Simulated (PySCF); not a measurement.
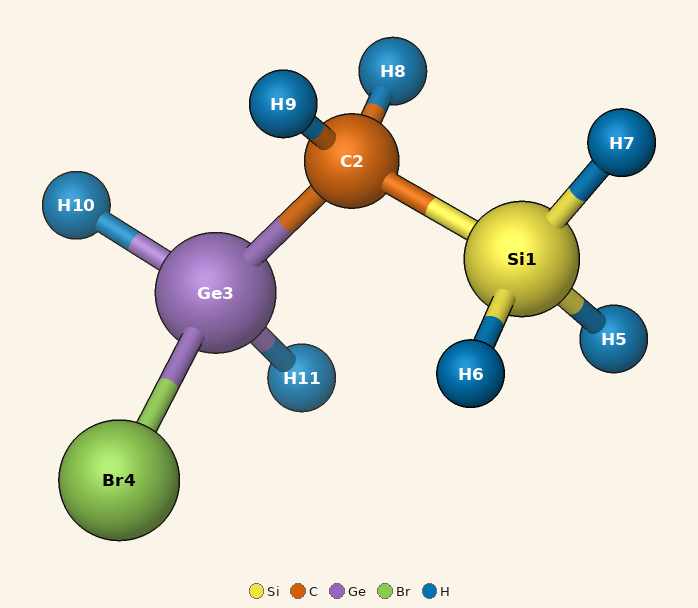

Computed geometry: PBE0-D3(BJ)/def2-SVP optimisation. No frequency run is at hand to confirm it as a minimum. Method: delta-SCF UKS HF, pcX-2 on the ionised atom, pcseg-1 elsewhere, spin-free X2C (PySCF 2.14.0).

Give the core-electron binding energies (to vacuum; p and d levels without spin–orbit splitting) of Si1 1s, Si1 2p, C2 1s.

| atom | level | binding energy (eV) |
| --- | --- | --- |
| Si1 | 1s | 1847.5 |
| Si1 | 2p | 106.5 |
| C2 | 1s | 290.0 |

The PySCF run behind this (11 atoms in its input) took 21 s of wall time on one thread of Arm Neoverse V2, with a peak memory of 0.57 GiB. The host was shared, so the time is rough.
